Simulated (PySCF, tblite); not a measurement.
**C₉H₁₁Se−: geometry, infrared bands and NMR shifts**

Wanted: the infrared bands and NMR shifts of C₉H₁₁Se− (`[C-]#CCC1(C2CC2)C[Se]C1`), by calculation.

Programs: tblite 0.8.0 and PySCF 2.14.0, with density-fitted response routines of our own. Each step states its level of theory. These are calculated values for one molecule in the gas phase, unless marked as measured. Atoms are numbered from 0 throughout.

### 1 The molecule as given

21 atoms, charge -1, multiplicity 1; geometry from: force field or distance geometry start.

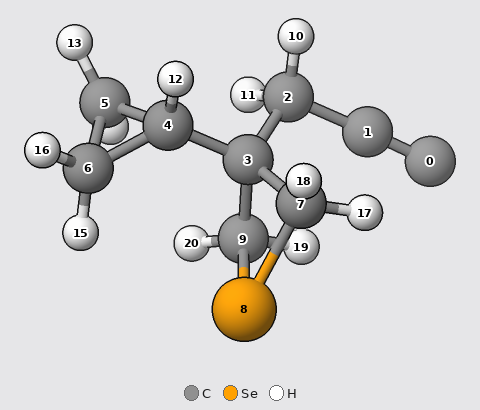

The starting geometry (carbon grey, selenium orange, hydrogen white), atoms numbered; sticks join atoms by distance.

### 2 Geometry optimisation with GFN2-xTB

Job settings and geometry (Å):

```
{"job": {"kind": "relax", "xc": "GFN2-xTB", "basis": "xTB"}, "charge": -1, "multiplicity": 1}
C     -3.531100     0.879500     0.591400
C     -2.384300     1.085600     0.387100
C     -0.947100     1.309700     0.147000
C     -0.354000    -0.007300    -0.320800
C      1.098300     0.203300    -0.567600
C      1.958700     0.683200     0.571300
C      2.194300    -0.653400    -0.081700
C     -1.146700    -0.818000    -1.261800
Se    -0.658600    -2.529400    -0.423100
C     -0.703600    -1.012500     0.775100
H     -0.773800     2.137200    -0.545000
H     -0.491900     1.495100     1.154400
H      1.294000     0.708800    -1.547600
H      2.660000     1.498600     0.327400
H      1.589000     0.609400     1.618800
H      2.033900    -1.577000     0.502400
H      3.119500    -0.699900    -0.710000
H     -2.252900    -0.685100    -1.063500
H     -0.915100    -0.746200    -2.318300
H     -1.746500    -0.841400     1.113100
H     -0.051100    -1.023200     1.650700
```

The run is started by

```sh
OMP_NUM_THREADS=1 python probes_run.py task.json out
```

This one command runs all jobs of the session in turn.

Standard output:

```text
step      E/eV     max force
  0    -763.01282    4.446
  1    -763.08182    7.040
  2    -763.38414    1.679
  3    -763.46707    1.236
  4    -763.53065    1.172
  5    -763.58401    0.350
  6    -763.60411    0.360
  7    -763.63239    0.422
  8    -763.65164    0.335
  9    -763.67514    0.363
 10    -763.70012    0.386
 11    -763.72696    0.357
 12    -763.74739    0.292
 13    -763.76291    0.299
 14    -763.77633    0.222
 15    -763.78572    0.211
 16    -763.79211    0.146
 17    -763.79747    0.163
 18    -763.80187    0.142
 19    -763.80489    0.106
 20    -763.80680    0.084
 21    -763.80846    0.091
 22    -763.81040    0.099
 23    -763.81220    0.104
 24    -763.81348    0.103
 25    -763.81436    0.068
 26    -763.81508    0.068
 27    -763.81569    0.051
 28    -763.81621    0.064
 29    -763.81668    0.061
 30    -763.81716    0.069
 31    -763.81769    0.066
 32    -763.81816    0.046
 33    -763.81856    0.045
 34    -763.81899    0.055
 35    -763.81954    0.065
 36    -763.82022    0.075
 37    -763.82095    0.070
 38    -763.82168    0.060
 39    -763.82248    0.076
 40    -763.82341    0.076
 41    -763.82439    0.066
 42    -763.82531    0.075
 43    -763.82621    0.069
 44    -763.82711    0.082
 45    -763.82798    0.068
 46    -763.82873    0.058
 47    -763.82930    0.053
 48    -763.82969    0.038
 49    -763.82996    0.039
 50    -763.83020    0.032
 51    -763.83044    0.035
 52    -763.83068    0.038
 53    -763.83092    0.032
 54    -763.83111    0.029
 55    -763.83125    0.024
 56    -763.83138    0.024
 57    -763.83153    0.025
 58    -763.83171    0.027
 59    -763.83189    0.024
 60    -763.83201    0.023
 61    -763.83208    0.020
 62    -763.83215    0.018
 63    -763.83224    0.025
 64    -763.83233    0.022
 65    -763.83240    0.014
 66    -763.83245    0.016
 67    -763.83250    0.017
 68    -763.83256    0.017
 69    -763.83260    0.014
 70    -763.83262    0.010
```

Hardware: 1 thread of Arm Neoverse V2, shared host.

Along the way: (not every step is listed)

```tsv
step	energy from step 0 (eV)	largest force (eV/Å)
0	0.0000	4.4459
1	-0.0690	7.0398
2	-0.3713	1.6789
3	-0.4543	1.2365
4	-0.5178	1.1725
5	-0.5712	0.3499
6	-0.5913	0.3599
7	-0.6196	0.4225
8	-0.6388	0.3353
13	-0.7501	0.2995
18	-0.7890	0.1424
23	-0.7994	0.1036
28	-0.8034	0.0643
33	-0.8057	0.0452
38	-0.8089	0.0598
43	-0.8134	0.0691
48	-0.8169	0.0382
53	-0.8181	0.0321
58	-0.8189	0.0271
63	-0.8194	0.0249
65	-0.8196	0.0142
66	-0.8196	0.0163
67	-0.8197	0.0173
68	-0.8197	0.0172
69	-0.8198	0.0144
70	-0.8198	0.0096
```

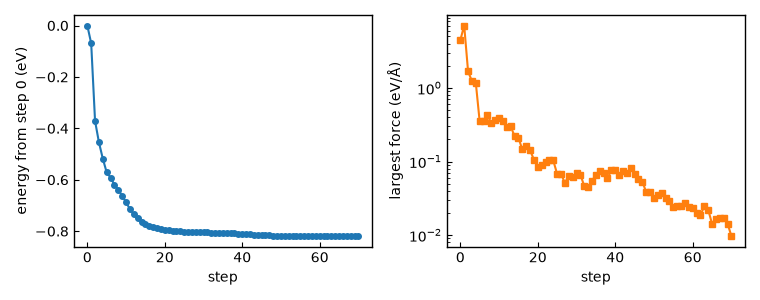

Energy and largest force along the relaxation.

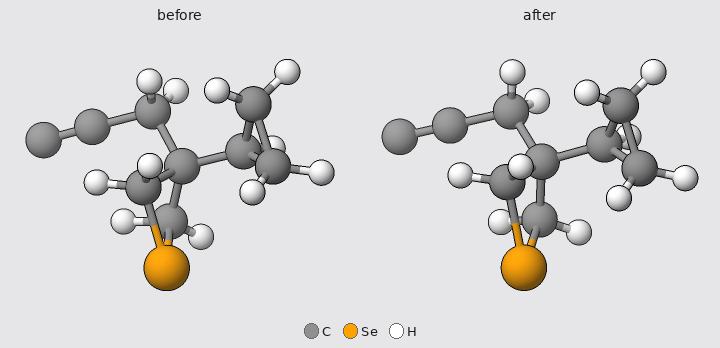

The geometry before (left) and after (right).

Close pairs (by a distance rule), those that changed most:

```tsv
bond	before (Å)	after (Å)	change (Å)
Se8–C9	1.934	2.025	+0.091
C3–C7	1.473	1.530	+0.056
C7–Se8	1.967	2.022	+0.054
C7–H17	1.132	1.091	-0.041
C6–H16	1.119	1.082	-0.037
C0–C1	1.183	1.219	+0.036
C5–H14	1.113	1.081	-0.033
C4–H12	1.120	1.088	-0.032
```

The final coordinates are the input of the step that follows.

### 3 Infrared spectrum with GFN2-xTB

Job settings and geometry (Å):

```
{"job": {"kind": "ir", "xc": "GFN2-xTB", "basis": "xTB"}, "charge": -1, "multiplicity": 1}
C     -3.767881     0.991307     0.565975
C     -2.575135     1.139034     0.361547
C     -1.130178     1.328533     0.112348
C     -0.390948     0.000984    -0.151020
C      1.064082     0.298684    -0.454759
C      2.069698     0.569219     0.622579
C      2.180119    -0.671902    -0.212424
C     -1.019392    -0.814031    -1.282759
Se    -0.789896    -2.578483    -0.322900
C     -0.617148    -1.020395     0.958633
H     -0.972421     1.986556    -0.761574
H     -0.647419     1.818219     0.976948
H      1.163376     0.910447    -1.349263
H      2.790118     1.362166     0.470906
H      1.758876     0.467301     1.652511
H      1.949440    -1.620716     0.246793
H      2.974812    -0.732438    -0.944027
H     -2.088908    -0.619406    -1.369111
H     -0.522980    -0.778238    -2.252012
H     -1.594432    -0.869277     1.419335
H      0.157297    -1.150620     1.711801
```

Standard output:

```text
mode    cm-1     km/mol
  1      37.6     10.05
  2      73.9      5.63
  3      90.8      0.54
  4     116.7      1.38
  5     203.4      8.54
  6     234.9      2.94
  7     245.3      8.03
  8     258.6      0.85
  9     289.0     17.26
 10     342.2     13.69
 11     377.1      8.88
 12     441.9      8.77
 13     470.1     29.06
 14     507.5     24.55
 15     638.1     57.04
 16     732.9      0.69
 17     756.4      2.93
 18     804.8      0.37
 19     841.6      6.43
 20     856.3      1.84
 21     890.7     11.66
 22     892.4     28.96
 23     947.5     38.61
 24     984.2      2.74
 25    1002.5      4.63
 26    1014.1      2.78
 27    1030.8      1.53
 28    1061.1      1.50
 29    1072.7     14.76
 30    1075.1     10.32
 31    1097.9      8.59
 32    1115.6     23.65
 33    1119.0      7.37
 34    1160.4      1.73
 35    1176.4     30.90
 36    1200.7      2.09
 37    1230.6      2.67
 38    1272.0      9.30
 39    1306.6     24.64
 40    1384.9      1.87
 41    1399.3      2.24
 42    1413.5     16.53
 43    1448.7      3.18
 44    1479.3     22.33
 45    1496.9      2.06
 46    2118.0    489.36
 47    2769.2    129.88
 48    2812.5    300.96
 49    2951.6      8.02
 50    2954.1     22.91
 51    2965.5     49.05
 52    2976.8     55.30
 53    2984.1     65.18
 54    3049.9     33.52
 55    3060.1     85.99
 56    3076.9     41.43
 57    3098.2     48.90
```

Which atoms move in the most intense modes:

```tsv
cm⁻¹	km/mol	atoms
638	57.0	C2 27 %, C9 23 %, C7 23 %
2118	489.4	C1 56 %, C0 43 %
2769	129.9	H10 55 %, H11 36 %
2812	301.0	H11 58 %, H10 38 %
2966	49.0	H18 66 %, H17 20 %
2977	55.3	H20 90 %
2984	65.2	H12 90 %
3060	86.0	H16 46 %, H13 39 %
```

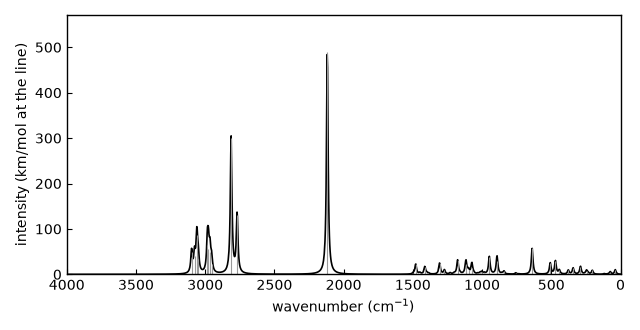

The infrared spectrum from these modes, unscaled. Lines are broadened to a width of 14 cm⁻¹ (Lorentzian).

### 4 NMR shieldings: PBE0/pcSseg-1

Settings changed since step 3:

```diff
@@ -1,2 +1,2 @@
-{"job": {"kind": "ir", "xc": "GFN2-xTB", "basis": "xTB"}, "charge": -1, "multiplicity": 1}
+{"job": {"kind": "nmr", "xc": "PBE0", "basis": "pcSseg-1"}, "charge": -1, "multiplicity": 1}
 C     -3.767881     0.991307     0.565975
```

Method: GIAO PBE0/pcSseg-1 NMR shielding, non-relativistic, gas phase.

Standard output:

```text
coarse grid: 81144 points
cycle   1  E = -2749.8502192586  dE =  3.949e-01  |g| = 8.882e-01  |ddm| = 4.512e+00
cycle   2  E = -2748.2922529443  dE =  1.558e+00  |g| = 1.590e+00  |ddm| = 5.839e+00
cycle   3  E = -2749.7476638305  dE = -1.455e+00  |g| = 8.939e-01  |ddm| = 5.788e+00
cycle   4  E = -2749.9344820363  dE = -1.868e-01  |g| = 3.658e-01  |ddm| = 7.827e-01
cycle   5  E = -2749.9581003535  dE = -2.362e-02  |g| = 3.066e-01  |ddm| = 6.112e-01
cycle   6  E = -2749.9847494195  dE = -2.665e-02  |g| = 9.606e-02  |ddm| = 5.631e-01
cycle   7  E = -2749.9872574090  dE = -2.508e-03  |g| = 2.672e-02  |ddm| = 1.653e-01
cycle   8  E = -2749.9874993775  dE = -2.420e-04  |g| = 6.911e-03  |ddm| = 6.031e-02
cycle   9  E = -2749.9875128210  dE = -1.344e-05  |g| = 1.794e-03  |ddm| = 1.645e-02
cycle  10  E = -2749.9875134821  dE = -6.611e-07  |g| = 5.953e-04  |ddm| = 2.619e-03
final grid: 173040 points
cycle  11  E = -2749.9875721387  dE = -4.683e-08  |g| = 9.216e-04  |ddm| = 4.814e-03
cycle  12  E = -2749.9875717540  dE =  3.847e-07  |g| = 1.532e-03  |ddm| = 2.609e-03
cycle  13  E = -2749.9875723548  dE = -6.008e-07  |g| = 8.033e-05  |ddm| = 1.675e-03
cycle  14  E = -2749.9875723564  dE = -1.561e-09  |g| = 2.183e-05  |ddm| = 1.141e-04
cycle  15  E = -2749.9875723565  dE = -1.328e-10  |g| = 6.293e-06  |ddm| = 3.480e-05
converged SCF energy = -2749.9875723565

GIAO shielding tensors (ppm)
atom      isotropic    diamagn.    paramagn.     s11        s22        s33       span
  0 C        7.155     293.574    -286.419   -116.206   -107.752    245.423    361.629
  1 C       95.818     256.244    -160.426     -4.891      3.393    288.951    293.842
  2 C      145.277     244.161     -98.885    124.699    143.148    167.983     43.283
  3 C      138.223     243.790    -105.568    115.603    146.036    153.029     37.426
  4 C      164.922     244.893     -79.970    131.326    148.681    214.760     83.434
  5 C      185.483     252.571     -67.088    162.332    175.983    218.134     55.801
  6 C      181.759     252.907     -71.148    154.736    176.483    214.058     59.321
  7 C      144.540     248.284    -103.744    128.423    128.904    176.293     47.870
  8 Se    1597.101    3002.725   -1405.624    771.644   1661.737   2357.923   1586.279
  9 C      154.532     247.988     -93.456    134.265    139.251    190.080     55.815
 10 H       29.366      28.969       0.397     22.800     31.197     34.100     11.300
 11 H       29.336      29.311       0.025     22.303     32.059     33.645     11.342
 12 H       31.288      32.438      -1.150     24.659     29.238     39.968     15.310
 13 H       31.777      30.848       0.929     25.700     26.888     42.743     17.043
 14 H       31.862      32.340      -0.478     25.336     31.037     39.214     13.878
 15 H       30.022      32.011      -1.989     22.986     29.389     37.690     14.705
 16 H       31.412      30.822       0.590     25.557     26.778     41.901     16.344
 17 H       25.797      31.479      -5.682     22.528     23.631     31.233      8.705
 18 H       29.443      31.626      -2.183     26.037     26.792     35.500      9.463
 19 H       25.901      31.297      -5.396     22.683     23.176     31.843      9.160
 20 H       30.387      32.456      -2.069     26.454     29.221     35.486      9.032
```

Wall time 73 s (1 thread of Arm Neoverse V2, shared host); peak memory 1.2 GiB.

Shifts follow as δ = σ(reference) − σ, with reference shieldings (ppm) from runs at the same level and on the same kind of geometry: 1H TMS 31.72, 13C TMS 186.9, 77Se Me2Se 1758. The references are single molecules in the gas phase. Atoms listed in one row are averaged.

```tsv
atoms	environment	σ (ppm)	δ (ppm)
C0	carbanion centre	7.2	179.8
C1	alkyne carbon	95.8	91.1
C3	quaternary sp3 carbon in a ring	138.2	48.7
C2	propargylic sp3 CH2	145.3	41.6
C7, C9	sp3 CH2 bonded to Se	149.5	37.4
C4	three-membered-ring carbon	164.9	22.0
C5, C6	three-membered-ring carbon	183.6	3.3
H17, H19	hydrogen on an sp3 CH2 bonded to Se	25.85	5.87
H10, H11	hydrogen on a propargylic sp3 CH2	29.35	2.37
H18, H20	hydrogen on an sp3 CH2 bonded to Se	29.91	1.80
H14, H15	hydrogen on a three-membered-ring carbon	30.94	0.77
H12	hydrogen on a three-membered-ring carbon	31.29	0.43
H13, H16	hydrogen on a three-membered-ring carbon	31.59	0.12
Se8	selenium bonded to 2 C, in a 4-membered ring	1597	161
```

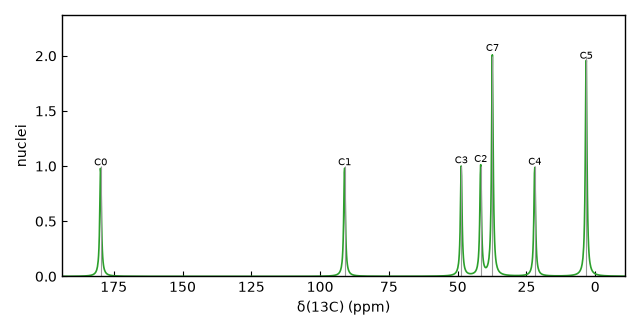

13C lines at the computed shifts, without couplings. Lines are broadened to a width of 0.71 ppm (Lorentzian).

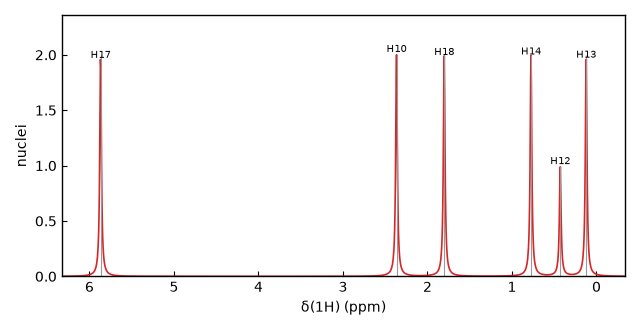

1H lines at the computed shifts, without couplings. Lines are broadened to a width of 0.02 ppm (Lorentzian).

The run also stored atomic charges by several schemes (e):

```tsv
atoms	Mulliken	IAO	Hirshfeld	ESP fit
C0	-0.20	-0.57	-0.54	-1.06
C1	-0.72	-0.33	-0.23	0.51
C2	0.04	-0.25	-0.08	-0.91
C3	-0.59	0.04	0.02	0.10
C4	-0.13	-0.12	-0.04	-0.06
C5, C6	-0.18	-0.30	-0.11	-0.29
C7, C9	-0.05	-0.33	-0.08	-0.02
Se8	-0.26	-0.03	-0.06	-0.29
```

Mulliken charges:

C0 -0.20; C1 -0.72; C2 0.04; C3 -0.59; C4 -0.13; C5 -0.19; C6 -0.16; C7 -0.03; Se8 -0.26; C9 -0.07; H10 0.09; H11 0.10; H12 0.09; H13 0.10; H14 0.12; H15 0.13; H16 0.10; H17 0.17; H18 0.11; H19 0.18; H20 0.11

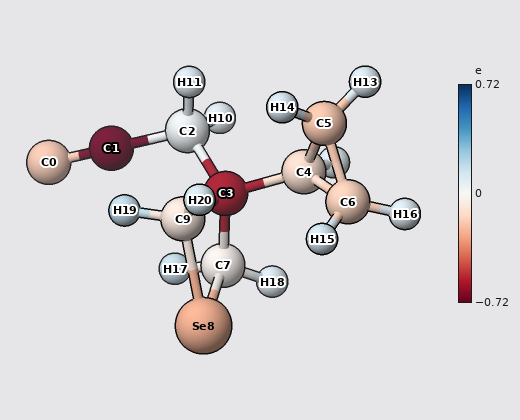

Mulliken charges, as colours on the atoms.

Mayer bond orders: C0–C1 3.47, C1–C2 0.99, C2–C3 1.01, C3–C4 0.98, C4–C5 0.96, C5–C6 0.99, C3–C7 0.97, C7–Se8 0.99, Se8–C9 1.00, C9–C3 0.98, C6–C4 0.97.

Ring of atoms C3, C7, Se8, C9: NICS(0) -4.9, NICS(1) -0.6, NICS(1)zz 5.0 ppm (means of both faces).

Ring of atoms C4, C5, C6: NICS(0) -42.8, NICS(1) -8.5, NICS(1)zz -23.0 ppm (means of both faces).

In rings of three or four atoms NICS is ruled by the nearby σ bonds, so it says little on aromaticity.

### 5 Outcome

| quantity | value |
| --- | --- |
| strongest single infrared mode (GFN2-xTB) | 2118 cm⁻¹, 489 km/mol |
| zero-point energy (GFN2-xTB) | 103.5 kcal/mol |
| 13C shifts against TMS (PBE0/pcSseg-1, means over atoms taken as alike) | 179.8, 91.1, 48.7, 41.6, 37.4, 22.0, 3.3 ppm |
| 1H shifts against TMS (PBE0/pcSseg-1, means over atoms taken as alike) | 5.87, 2.37, 1.80, 0.77, 0.43, 0.12 ppm |
| 77Se shifts against Me2Se (PBE0/pcSseg-1) | 161 ppm |

**Reading.** Relaxing lowered the energy by 0.820 eV in 70 steps; the close pair that moved most is Se8–C9, from 1.934 to 2.025 Å. No mode is imaginary among the 57: a minimum at this level. The strongest single mode, at 2118 cm⁻¹, moves mainly C1 and C0. Unscaled tight-binding wavenumbers are off by several per cent, some by more. Its intensities can rank the bands wrongly. At PBE0/pcSseg-1: The largest span, 1586 ppm, is at Se8, where the paramagnetic term is -1406 ppm. Spin-orbit coupling is left out, which matters for shieldings and couplings at and beside the heavy atoms.
